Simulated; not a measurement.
**Electron–phonon scattering in AgWAu in the AlB2 type**

Aim: how strongly do electrons couple to phonons in AgWAu in the AlB2 type, and what resistivity does that give?

Method: DFT PBEsol, scalar-relativistic, plane waves, PAW; PAW set soft_1.

The structure was built from a prototype and need not be the compound's stable phase.

## 1. Starting point

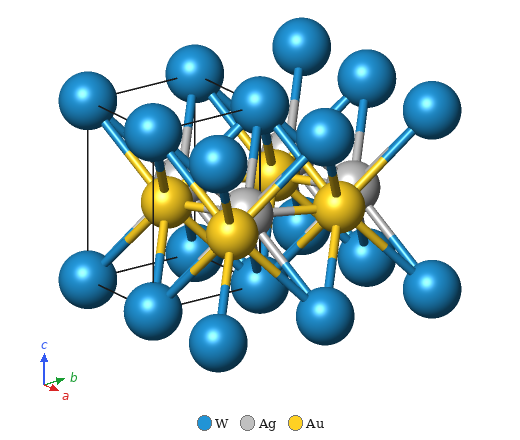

The cell as given, slightly off an axis (tungsten blue, silver light grey, gold yellow). 2×2×1 cells are drawn. Some periodic images of atoms are drawn too.

## 2. Rough relaxation

Large forces or a large pressure at the start call for a first relaxation with loose thresholds.

The input, input.yaml:

```yaml
crystal:
  lattice:
    - [3.7991, 0.0, 0.0]
    - [-1.89955, 3.29012, 0.0]
    - [0.0, 0.0, 3.98905]
  atoms:
    - { symbol: W, position: [0.0, 0.0, 0.0] }
    - { symbol: Ag, position: [0.33333333, 0.66666667, 0.5] }
    - { symbol: Au, position: [0.66666667, 0.33333333, 0.5] }
kpoints:
  mp_grid: { grid: [6, 6, 6] }
hamiltonian:
  xc: pbesol
  pseudopotentials: { kind: paw, paw: { folder: soft_1 }, xc_functional: pbe }
scf:
  occupations: { method: gaussian, width: 0.1 }
output:
  forces: true
  stress: true
  eigenvalues: true
relax:
  adjacent_minimum: "off"
  f_tol: 0.05
  max_steps: 80
  cell: { stress_tol: 0.5 }
```

Launch:

```sh
> dft run input.yaml --threads 4 --pin off --max-ram 12288MiB --backend cpu --events-out ev --progress --plain --runs-dir out
```

Numbers of over 12 decimals in the logs are rounded to 6 here.

What it wrote:

```text
The last accepted step is kept in <dir> (removed where the run ends without a failure and the disk answers)
Engine: dft, x86_64-unknown-linux-gnu
Pseudopotentials: kind: paw
Pseudopotential: W, paw, valence charge 14, recommended cutoff 420 eV (normal), soft_1/W.paw
Pseudopotential: Ag, paw, valence charge 19, recommended cutoff 420 eV (normal), soft_1/Ag.paw
Pseudopotential: Au, paw, valence charge 19, recommended cutoff 420 eV (normal), soft_1/Au.paw
Functional definition: PBEsol
  exchange = pbesol_x
  correlation = pbesol_c
Crystal: 3 atoms, lattice volume = 49.861 Å³
Basis set: ecut = 420 eV, 985 PW (Γ), exchange–correlation on 54×54×54 points (8 copies of the dense FFT grid, shifted against one another)
Bands: 32, of which v1, the nominal top of the filled ones, is band 26 counted from 1 (25 counted from 0)
Symmetry: 12 space group operations
Space group: P-6m2 (ITA 187), of the structure as read, at distance tolerance 3.7e-5 Å
k-points: 28 of 216 (time reversal used)
Non-local potential: W, projectors of the file, l = 0: 3, l = 1: 2, l = 2: 2, l = 3: 1
Non-local potential: Ag, projectors of the file, l = 0: 3, l = 1: 2, l = 2: 2, l = 3: 1
Non-local potential: Au, projectors of the file, l = 0: 3, l = 1: 2, l = 2: 2, l = 3: 1
PAW form: soft (Blöchl's): semilocal exchange-correlation on the pseudo side does not see the compensation charge
PAW frozen core: W, regenerated for the run's functional, and the local potential with it (the file was generated under x = pbe(κ = 0.804, μ = 0.219515), c = pbe(β = 0.066725))
PAW frozen core: Ag, regenerated for the run's functional, and the local potential with it (the file was generated under x = pbe(κ = 0.804, μ = 0.219515), c = pbe(β = 0.066725))
PAW frozen core: Au, regenerated for the run's functional, and the local potential with it (the file was generated under x = pbe(κ = 0.804, μ = 0.219515), c = pbe(β = 0.066725))
PAW one-centre angular grid: W, 590 points (default); XC on 64 Gauss nodes
PAW one-centre angular grid: Ag, 590 points (default); XC on 64 Gauss nodes
PAW one-centre angular grid: Au, 590 points (default); XC on 64 Gauss nodes
Initial density: superposition of atomic densities (chi_scale 0.1, normalization cell, long waves kept (reshape's long-wave potential 0.00 eV rms))
Initial wavefunctions: pseudopotential atomic-orbital guess
Functional: x = pbesol(κ = 0.804, μ = 0.123457), c = pbesol(β = 0.046)
SCF iter   1: F=—  HF=-30783.098937 eV  |F-HF|=—  |Δ(HF+E_count)|=         —  Δρ=1.45e-1  dr2=1.67e1  ethr=3.10e-3  ⟨swp⟩=5.0  Hψ=3044  notcnv=0
preconditioner: auto → Kerker (q_TF=auto, 2.747 Å⁻¹)  [metal: Δε(μ)=0.043 eV  Ē_g=8.223 eV  σ=0.100 eV  W_gap=0.24  n_scr=20 (ndim 8)  ℏωp=27.8 eV  f_vac=0.000  D(μ)=6.52/eV (n_scr^D=84)]
SCF iter   2: F=—  HF=-30781.205686 eV  |F-HF|=—  |Δ(HF+E_count)|=    1.89e0  Δρ=6.96e-2  dr2=4.03e0  ethr=3.10e-3  ⟨swp⟩=2.1  Hψ=1513  notcnv=0  defer=25
SCF iter   3: F=—  HF=-30780.500354 eV  |F-HF|=—  |Δ(HF+E_count)|=   7.05e-1  Δρ=1.82e-2  dr2=3.53e-1  ethr=3.10e-3  ⟨swp⟩=2.3  Hψ=1406  notcnv=0  defer=26
SCF iter   4: F=—  HF=-30780.437978 eV  |F-HF|=—  |Δ(HF+E_count)|=   6.24e-2  Δρ=5.84e-3  dr2=4.27e-2  ethr=6.80e-4  ⟨swp⟩=1.9  Hψ=1151  notcnv=0  defer=31
SCF iter   5: F=—  HF=-30780.429786 eV  |F-HF|=—  |Δ(HF+E_count)|=   8.19e-3  Δρ=2.27e-3  dr2=4.98e-3  ethr=8.22e-5  ⟨swp⟩=2.1  Hψ=1135  notcnv=0  defer=31
SCF iter   6: F=—  HF=-30780.428850 eV  |F-HF|=—  |Δ(HF+E_count)|=   9.36e-4  Δρ=5.91e-4  dr2=2.76e-4  ethr=9.57e-6  ⟨swp⟩=2.5  Hψ=1284  notcnv=0  defer=31
SCF iter   7: F=—  HF=-30780.428790 eV  |F-HF|=—  |Δ(HF+E_count)|=   6.00e-5  Δρ=1.92e-4  dr2=3.22e-5  ethr=5.31e-7  ⟨swp⟩=2.3  Hψ=1300  notcnv=0  defer=31
SCF iter   8: F=—  HF=-30780.428788 eV  |F-HF|=—  |Δ(HF+E_count)|=   2.21e-6  Δρ=4.52e-5  dr2=1.16e-6  ethr=6.20e-8  ⟨swp⟩=1.8  Hψ=954  notcnv=0  defer=31
SCF iter   9: F=-30780.428788 eV  HF=-30780.428788 eV  |F-HF|=2.44e-8  |Δ(HF+E_count)|=   1.83e-7  Δρ=9.39e-6  dr2=4.81e-8  ethr=1.92e-10  ⟨swp⟩=8.7  Hψ=3759  notcnv=0
SCF 1 converged in 9 iterations: F = -30780.428788 eV  dr2 = 4.81e-8
  greatest PAW one-centre occupation: 1.001 electrons in one spin orbital (limit 2), on the Ag atom at site 1 (counted from 0), in its partial waves of l = 0
relax step   1: F+E_penalty+E_count = -30780.42878766 eV  Δ(F+E_penalty+E_count) = +0.000e0 eV  max|allowed force component| = 8.192e-16 eV/Å  Δτ_max = 0.0000 Å  P = +50.170 GPa  Ω = 49.861 Å³  (9 SCF iters, dr2 threshold 1.00e-7 eV, accepted)
Crystal: 3 atoms, lattice volume = 54.009 Å³
Basis set: ecut = 420 eV, 1057 PW (Γ), exchange–correlation on 54×54×54 points (8 copies of the dense FFT grid, shifted against one another)
Initial density: handed on by an earlier stage of this run
Initial wavefunctions: those handed on with the density
iter 1 solved again at ethr=1.64e-4 eV; its pass at ethr=3.10e-3 eV (dr2=8.51e-2 eV) is discarded
SCF iter   1: F=—  HF=-30782.426876 eV  |F-HF|=—  |Δ(HF+E_count)|=         —  Δρ=8.45e-3  dr2=8.55e-2  ethr=1.64e-4  ⟨swp⟩=1.0  Hψ=4580  notcnv=0
preconditioner: auto → Kerker (q_TF=auto, 2.711 Å⁻¹)  [metal: Δε(μ)=0.035 eV  Ē_g=7.846 eV  σ=0.100 eV  W_gap=0.19  n_scr=20 (ndim 8)  ℏωp=26.7 eV  f_vac=0.000  D(μ)=3.64/eV (n_scr^D=28)]
SCF iter   2: F=—  HF=-30782.417725 eV  |F-HF|=—  |Δ(HF+E_count)|=   9.15e-3  Δρ=4.97e-3  dr2=3.17e-2  ethr=1.64e-4  ⟨swp⟩=1.0  Hψ=896  notcnv=0
SCF iter   3: F=—  HF=-30782.411835 eV  |F-HF|=—  |Δ(HF+E_count)|=   5.89e-3  Δρ=7.35e-4  dr2=4.00e-4  ethr=6.09e-5  ⟨swp⟩=1.6  Hψ=938  notcnv=0
SCF iter   4: F=—  HF=-30782.411725 eV  |F-HF|=—  |Δ(HF+E_count)|=   1.10e-4  Δρ=2.59e-4  dr2=6.25e-5  ethr=7.69e-7  ⟨swp⟩=2.1  Hψ=1294  notcnv=0
SCF iter   5: F=—  HF=-30782.411699 eV  |F-HF|=—  |Δ(HF+E_count)|=   2.62e-5  Δρ=8.58e-5  dr2=4.52e-6  ethr=1.20e-7  ⟨swp⟩=2.0  Hψ=1186  notcnv=0
SCF iter   6: F=—  HF=-30782.411698 eV  |F-HF|=—  |Δ(HF+E_count)|=   8.82e-7  Δρ=2.76e-5  dr2=4.81e-7  ethr=8.69e-9  ⟨swp⟩=2.0  Hψ=1432  notcnv=0
SCF iter   7: F=-30782.411698 eV  HF=-30782.411698 eV  |F-HF|=3.47e-8  |Δ(HF+E_count)|=   1.13e-7  Δρ=8.65e-6  dr2=4.75e-8  ethr=5.77e-10  ⟨swp⟩=5.4  Hψ=3185  notcnv=0
SCF 2 converged in 7 iterations: F = -30782.411698 eV  dr2 = 4.75e-8
relax step   2: F+E_penalty+E_count = -30782.41169819 eV  Δ(F+E_penalty+E_count) = -1.983e0 eV  max|allowed force component| = 1.465e-16 eV/Å  Δτ_max = 0.0000 Å  P = +17.240 GPa  Ω = 54.009 Å³  energy of the carried Pulay correction = -2.563e-3 eV  (7 SCF iters, dr2 threshold 3.00e-7 eV, accepted)
Crystal: 3 atoms, lattice volume = 54.341 Å³
[...]
[... from here on, the SCF cycles and remarks between the steps are left out ...]
relax step   4: F+E_penalty+E_count = -30784.38618206 eV  Δ(F+E_penalty+E_count) = -8.543e-1 eV  max|allowed force component| = 1.769e-16 eV/Å  Δτ_max = 0.0000 Å  P = +1.537 GPa  Ω = 53.604 Å³  energy of the carried Pulay correction = -2.807e-3 eV  (6 SCF iters, dr2 threshold 3.00e-7 eV, accepted)
relax step   5: F+E_penalty+E_count = -30785.15768692 eV  Δ(F+E_penalty+E_count) = -7.715e-1 eV  max|allowed force component| = 3.319e-16 eV/Å  Δτ_max = 0.0000 Å  P = -0.548 GPa  Ω = 52.248 Å³  energy of the carried Pulay correction = -2.244e-3 eV  (7 SCF iters, dr2 threshold 3.00e-7 eV, accepted)
relax step   6: F+E_penalty+E_count = -30785.86604291 eV  Δ(F+E_penalty+E_count) = -7.084e-1 eV  max|allowed force component| = 2.436e-16 eV/Å  Δτ_max = 0.0000 Å  P = -0.437 GPa  Ω = 50.532 Å³  energy of the carried Pulay correction = -1.444e-3 eV  (7 SCF iters, dr2 threshold 3.00e-7 eV, accepted)
relax step   7: F+E_penalty+E_count = -30786.41894134 eV  Δ(F+E_penalty+E_count) = -5.529e-1 eV  max|allowed force component| = 1.912e-16 eV/Å  Δτ_max = 0.0000 Å  P = +2.182 GPa  Ω = 48.686 Å³  energy of the carried Pulay correction = -5.160e-4 eV  (7 SCF iters, dr2 threshold 3.00e-7 eV, accepted)
relax step   8: F+E_penalty+E_count = -30786.78979467 eV  Δ(F+E_penalty+E_count) = -3.709e-1 eV  max|allowed force component| = 1.388e-16 eV/Å  Δτ_max = 0.0000 Å  P = +5.337 GPa  Ω = 47.127 Å³  energy of the carried Pulay correction = +2.586e-4 eV  (6 SCF iters, dr2 threshold 3.00e-7 eV, accepted)
relax step   9: F+E_penalty+E_count = -30786.85815730 eV  Δ(F+E_penalty+E_count) = -6.836e-2 eV  max|allowed force component| = 5.397e-17 eV/Å  Δτ_max = 0.0000 Å  P = +8.062 GPa  Ω = 46.475 Å³  energy of the carried Pulay correction = +4.379e-4 eV  (7 SCF iters, dr2 threshold 3.00e-7 eV, accepted)
relax step  10: F+E_penalty+E_count = -30786.88762061 eV  Δ(F+E_penalty+E_count) = -2.946e-2 eV  max|allowed force component| = 1.436e-17 eV/Å  Δτ_max = 0.0000 Å  P = -9.077 GPa  Ω = 49.716 Å³  energy of the carried Pulay correction = -1.508e-3 eV  (7 SCF iters, dr2 threshold 3.00e-7 eV, accepted)
relax step  11: F+E_penalty+E_count = -30786.94779377 eV  Δ(F+E_penalty+E_count) = -6.017e-2 eV  max|allowed force component| = 2.776e-17 eV/Å  Δτ_max = 0.0000 Å  P = +0.578 GPa  Ω = 47.685 Å³  energy of the carried Pulay correction = -2.737e-4 eV  (7 SCF iters, dr2 threshold 3.00e-7 eV, accepted)
relax step  12: F+E_penalty+E_count = -30786.94928829 eV  Δ(F+E_penalty+E_count) = -1.495e-3 eV  max|allowed force component| = 7.421e-18 eV/Å  Δτ_max = 0.0000 Å  P = +0.017 GPa  Ω = 47.794 Å³  energy of the carried Pulay correction = -3.286e-4 eV  (4 SCF iters, dr2 threshold 3.00e-7 eV, accepted)
relax step  13: F+E_penalty+E_count = -30787.03176962 eV  Δ(F+E_penalty+E_count) = -8.248e-2 eV  max|allowed force component| = 2.776e-17 eV/Å  Δτ_max = 0.0000 Å  P = +2.838 GPa  Ω = 47.794 Å³  stress off target by 4.28e0 GPa  SCF on the basis re-selected at this cell (its energy is not comparable with the rows above)  (7 SCF iters)
relax step  14: F+E_penalty+E_count = -30787.04236922 eV  Δ(F+E_penalty+E_count) = -1.060e-2 eV  max|allowed force component| = 4.318e-17 eV/Å  Δτ_max = 0.0000 Å  P = +0.600 GPa  Ω = 48.331 Å³  energy of the carried Pulay correction = -2.577e-4 eV  (6 SCF iters, dr2 threshold 3.00e-7 eV, accepted)
relax step  15: F+E_penalty+E_count = -30787.04264812 eV  Δ(F+E_penalty+E_count) = -2.789e-4 eV  max|allowed force component| = 1.156e-16 eV/Å  Δτ_max = 0.0000 Å  P = +0.026 GPa  Ω = 48.469 Å³  energy of the carried Pulay correction = -3.243e-4 eV  (5 SCF iters, dr2 threshold 3.00e-7 eV, accepted)
iter 1 solved again at ethr=9.31e-9 eV; its pass at ethr=3.10e-3 eV (dr2=4.84e-6 eV) is discarded
SCF iter   1: F=—  HF=-30787.042970 eV  |F-HF|=—  |Δ(HF+E_count)|=         —  Δρ=8.11e-5  dr2=2.00e-7  ethr=9.31e-9  ⟨swp⟩=3.0  Hψ=5454  notcnv=0
preconditioner: auto → Kerker (q_TF=auto, 2.760 Å⁻¹)  [metal: Δε(μ)=0.089 eV  Ē_g=8.602 eV  σ=0.100 eV  W_gap=0.43  n_scr=14 (ndim 8)  ℏωp=28.2 eV  f_vac=0.000  D(μ)=2.61/eV (n_scr^D=26)]
SCF iter   2: F=—  HF=-30787.042963 eV  |F-HF|=—  |Δ(HF+E_count)|=   6.96e-6  Δρ=4.14e-5  dr2=6.52e-8  ethr=3.84e-10  ⟨swp⟩=2.4  Hψ=1634  notcnv=0
SCF iter   3: F=—  HF=-30787.042964 eV  |F-HF|=—  |Δ(HF+E_count)|=   3.03e-7  Δρ=6.09e-6  dr2=6.47e-9  ethr=1.25e-10  ⟨swp⟩=2.0  Hψ=1600  notcnv=0
SCF iter   4: F=-30787.042964 eV  HF=-30787.042964 eV  |F-HF|=4.07e-10  |Δ(HF+E_count)|=   3.22e-9  Δρ=1.43e-6  dr2=9.13e-10  ethr=5.77e-12  ⟨swp⟩=4.5  Hψ=3041  notcnv=0
SCF 16 converged in 4 iterations: F = -30787.042964 eV  dr2 = 9.13e-10
relax step  16: F+E_penalty+E_count = -30787.04296363 eV  Δ(F+E_penalty+E_count) = -3.155e-4 eV  max|allowed force component| = 1.033e-16 eV/Å  Δτ_max = 0.0000 Å  P = +0.024 GPa  Ω = 48.469 Å³  stress off target by 3.33e-2 GPa  SCF on the basis re-selected at this cell (its energy is not comparable with the rows above)  (4 SCF iters)
basis re-selected at this cell: Δ(F+E_penalty+E_count) = -3.155e-4 eV, ΔP = -0.002 GPa vs the last step (what re-selecting the basis moved, of the pressure what is left beyond the Pulay correction that the steps carried, after the strain that the cell walked since its last selection, with what the two solves' SCF thresholds leave and, on support functions, any second-order correction that the steps lacked; it is no m [...]
SCF converged after 4 iterations
Free energy (F): -30787.042964 eV
Harris-Foulkes:  -30787.042964 eV  (|F-HF|=4.07e-10)
Internal energy: -30787.029930 eV  (E = F + TS)
E sigma→0 (E₀):  -30787.036447 eV
Entropy (-TS):   -0.013033 eV (-4.344 meV/atom)
Fermi energy:    21.222019 eV
--- Per-component energies (eV) ---
  E_band       = -500.284605
  E_kinetic    = 1464.722758
  E_local      = -4361.664673  (includes V_loc(G=0)·N_el)
  E_nonlocal   = 111.065878
  E_hartree    = 2017.990505
  E_xc         = -638.743338
  E_vxc        = -694.137847  (∫ρ·V_xc dr)
  E_paw        = -21925.702961  (= ΣΔE_a)
  E_vpaw       = -1056.253651  (= ΣTr[D̂ρ^β])
  E_aug_tail   = 0.002150  (compensation charges beyond the density's cutoff)
  E_ewald      = -7455.554374
  E_core_change = 0.854125  (= ΣΔE_core)
  E_smearing   = -0.013033  (= −TS)
  E_closure    = 0.000000  (closes the sum)
  Σ components = -30787.042964   (vs F -30787.042964, Δ=0.00e0)
--- Forces (eV/Å), atoms counted from 1 ---
  atom   1  W     -0.00000000    -0.00000000     0.00000000
  atom   2  Ag     0.00000000     0.00000000    -0.00000000
  atom   3  Au    -0.00000000    -0.00000000    -0.00000000
  max |Σ_I F_I| component: 2.31e-17 eV/Å
--- Stress (GPa, compression-positive) ---
        0.033345       0.000000       0.000000
        0.000000       0.033345      -0.000000
        0.000000      -0.000000       0.004346
  P = ⅓ Tr σ = 0.0237 GPa (0.237 kbar)
--- Band table (eV; the first three rows and the last of 28) ---
  k-point 0: bands = [... 22 lower, 17.6178, 17.6178, 18.4613, 18.4613, 23.7768, 23.7768, 24.5905, 26.1680, ... 2 higher]
  k-point 1: bands = [... 22 lower, 17.0364, 18.8434, 19.6973, 19.6973, 22.3086, 22.3086, 24.7817, 27.2482, ... 2 higher]
  k-point 2: bands = [... 22 lower, 17.5036, 20.8586, 20.8586, 21.4360, 21.4360, 21.7373, 25.4390, 26.8484, ... 2 higher]
  k-point 27: bands = [... 22 lower, 19.3170, 19.9278, 20.0716, 20.0859, 22.2961, 22.9344, 24.4406, 25.0689, ... 2 higher]
--- Relaxed structure (14 steps of the walk, 14 accepted, 2 SCFs on fresh bases) ---
  F+E_penalty+E_count = -30787.04296363 eV   max|allowed force component| = 1.033e-16 eV/Å   (the final SCF, on the basis selected at the relaxed cell)
  cell:  # Å, volume = 48.4686 Å³
    - [4.603524, 0, 0]
    - [-2.301762, 3.986769, -7.684600126924174e-18]
    - [0, -9.317066730817178e-18, 2.640884]
  atoms:
    - { symbol: W, position: [0, 0, 0] }
    - { symbol: Ag, position: [0.333333, 0.666667, 0.5] }
    - { symbol: Au, position: [0.666667, 0.333333, 0.5] }
```

Run time: 12 s. Hardware: 4 threads of AMD EPYC 9R14 (Zen 4), shared host; peak memory 0.47 GiB.

Step by step:

| step | energy less that of the first step (eV) | largest force component (eV/Å) | pressure (GPa) | volume (Å³) |
| --- | --- | --- | --- | --- |
| 1 | 0.0000 | 0.0000 | 50.17 | 49.86 |
| 2 | -1.9829 | 0.0000 | 17.24 | 54.01 |
| 3 | -3.1031 | 0.0000 | 6.61 | 54.34 |
| 4 | -3.9574 | 0.0000 | 1.54 | 53.60 |
| 5 | -4.7289 | 0.0000 | -0.55 | 52.25 |
| 6 | -5.4373 | 0.0000 | -0.44 | 50.53 |
| 7 | -5.9902 | 0.0000 | 2.18 | 48.69 |
| 8 | -6.3610 | 0.0000 | 5.34 | 47.13 |
| 9 | -6.4294 | 0.0000 | 8.06 | 46.47 |
| 10 | -6.4588 | 0.0000 | -9.08 | 49.72 |
| 11 | -6.5190 | 0.0000 | 0.58 | 47.68 |
| 12 | -6.5205 | 0.0000 | 0.02 | 47.79 |
| 13* | -6.6030 | 0.0000 | 2.84 | 47.79 |
| 14 | -6.6136 | 0.0000 | 0.60 | 48.33 |
| 15 | -6.6139 | 0.0000 | 0.03 | 48.47 |
| 16* | -6.6142 | 0.0000 | 0.02 | 48.47 |

Relaxation steps marked * repeat the geometry before them on a plane-wave basis chosen anew for their cell, so energy and pressure can jump there.

Forces are held to the 12 operations that the run works with; a distortion that breaks them can't arise in this run.

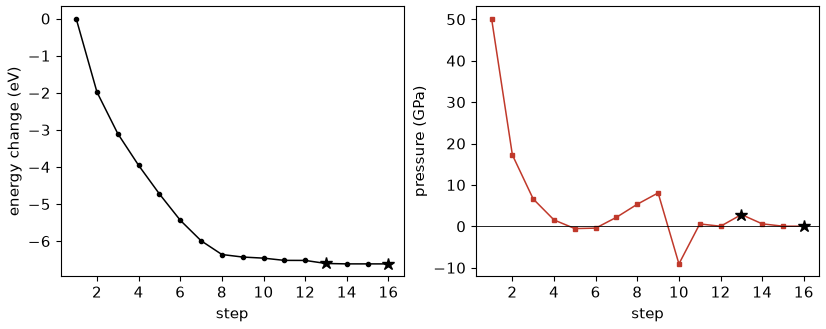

Energy and pressure along the relaxation. Stars mark steps on a basis chosen anew.

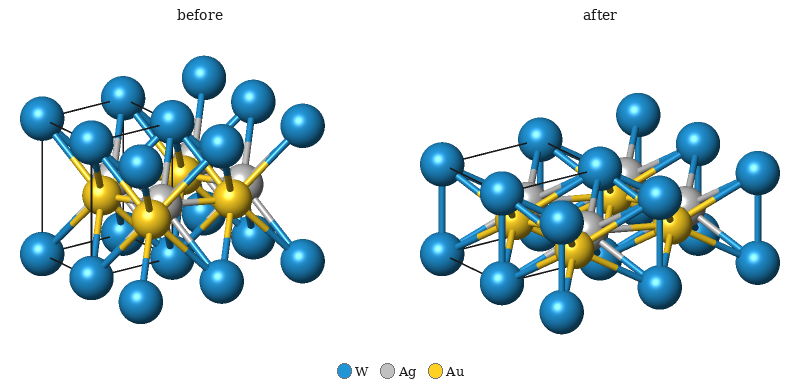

Before and after, at one scale.

| cell as run | before | after | change |
| --- | --- | --- | --- |
| a (Å) | 3.799 | 4.604 | +21.2 % |
| b (Å) | 3.799 | 4.604 | +21.2 % |
| c (Å) | 3.989 | 2.641 | -33.8 % |
| volume (Å³/atom) | 16.62 | 16.16 | -2.8 % |

The relaxed structure:

```cif
data_structure
_symmetry_space_group_name_H-M 'P 1'
_symmetry_Int_Tables_number 1
_cell_length_a 4.6035
_cell_length_b 4.6035
_cell_length_c 2.6409
_cell_angle_alpha 90.000
_cell_angle_beta 90.000
_cell_angle_gamma 120.000
_cell_volume 48.47
loop_
_atom_site_label
_atom_site_type_symbol
_atom_site_fract_x
_atom_site_fract_y
_atom_site_fract_z
_atom_site_occupancy
W1 W 0.00000 0.00000 0.00000 1
Ag2 Ag 0.33333 0.66667 0.50000 1
Au3 Au 0.66667 0.33333 0.50000 1
```

This step gave:

```
pressure          : 0.02368 GPa
volume per atom   : 16.16 Å³/atom
metallic on mesh  : yes
gap on the k-mesh : 0 eV
```

The largest force is now zero by symmetry and the largest stress component 0.033 GPa.

## 3. Relaxing cell and atoms

Lattice constant and positions set the bands and the force constants, so the cell is relaxed first.

input.yaml, the sections that differ from step 2:

```yaml
crystal:
  lattice:
    - [4.6035243765, 0.0, 0.0]
    - [-2.3017621883, 3.986769057, 0.0]
    - [0.0, 0.0, 2.6408835261]
  atoms:
    - { symbol: W, position: [0.0, 0.0, 0.0] }
    - { symbol: Ag, position: [0.3333333333, 0.6666666667, 0.5] }
    - { symbol: Au, position: [0.6666666667, 0.3333333333, 0.5] }
kpoints:
  mp_grid: { grid: [9, 9, 12] }
relax:
  adjacent_minimum: "off"
  f_tol: 0.005
  max_steps: 80
  cell: { stress_tol: 0.05 }
# hamiltonian, scf, output: as in step 2
```

What it wrote:

```text
[the first part of the log is left out]
  E_paw        = -21925.596234  (= ΣΔE_a)
  E_vpaw       = -1056.083489  (= ΣTr[D̂ρ^β])
  E_aug_tail   = 0.002153  (compensation charges beyond the density's cutoff)
  E_ewald      = -7453.931694
  E_core_change = 0.854125  (= ΣΔE_core)
  E_smearing   = -0.013464  (= −TS)
  E_closure    = -0.000000  (closes the sum)
  Σ components = -30787.008639   (vs F -30787.008639, Δ=0.00e0)
[...]
--- Stress (GPa, compression-positive) ---
       -0.000091      -0.000000       0.000000
        0.000000      -0.000091      -0.000000
        0.000000      -0.000000      -0.002191
  P = ⅓ Tr σ = -0.0008 GPa (-0.008 kbar)
--- Band table (eV; the first three rows and the last of 84) ---
[...]
--- Relaxed structure (5 steps of the walk, 5 accepted, 1 SCFs on fresh bases) ---
[...]
cell:  # Å, volume = 48.5169 Å³
    - [4.588833, 2.8775455934610513e-11, 0.0]
    - [-2.294416, 3.974046, 0.0]
    - [0.0, 0.0, 2.660467]
  atoms:
    - { symbol: W, position: [0, 0, 0.0] }
    - { symbol: Ag, position: [0.333333, 0.666667, 0.500000] }
    - { symbol: Au, position: [0.666667, 0.333333, 0.500000] }
```

The job ended after 10 s (4 threads; peak memory 0.56 GiB; 38 s of CPU time).

Relaxation path:

| step | energy less that of the first step (eV) | largest force component (eV/Å) | pressure (GPa) | volume (Å³) |
| --- | --- | --- | --- | --- |
| 1 | 0.0000 | 0.0000 | 0.56 | 48.47 |
| 2 | -0.0017 | 0.0000 | -0.64 | 48.62 |
| 3 | -0.0045 | 0.0000 | 0.07 | 48.50 |
| 4 | -0.0045 | 0.0000 | -0.11 | 48.54 |
| 5 | -0.0045 | 0.0000 | 0.00 | 48.52 |
| 6 | -0.0045 | 0.0000 | 0.00 | 48.52 |

The log counts 1 steps on a newly chosen plane-wave basis, not all of them marked here; energy and pressure can jump at such steps.

| conventional cell, symmetrised | before | after | change |
| --- | --- | --- | --- |
| a (Å) | 4.604 | 4.589 | -0.3 % |
| b (Å) | 4.604 | 4.589 | -0.3 % |
| c (Å) | 2.641 | 2.660 | +0.7 % |
| volume (Å³/atom) | 16.16 | 16.17 | +0.1 % |

Final coordinates:

```xyz
3
Lattice="4.5888 0.0000 0.0000 -2.2944 3.9740 0.0000 0.0000 0.0000 2.6605" Properties=species:S:1:pos:R:3 pbc="T T T"
W     0.0000    0.0000    0.0000
Ag    0.0000    2.6494    1.3302
Au    2.2944    1.3247    1.3302
```

Numbers from this step:

- pressure: -7.91e-4 GPa
- volume per atom: 16.17 Å³/atom

The largest force is now zero by symmetry and the largest stress component 0.0022 GPa.

[end of part 1 of 4]

[Logs are printed without paths, hosts, clocks, repeated set-up lines and the standing remarks that a program may print on its own settings, such as how far it seeks lower states.]

[Hosts, paths, dates, database ids (printed as entryN), source tags and the programs' standing remarks are cut or masked in the printed files.]
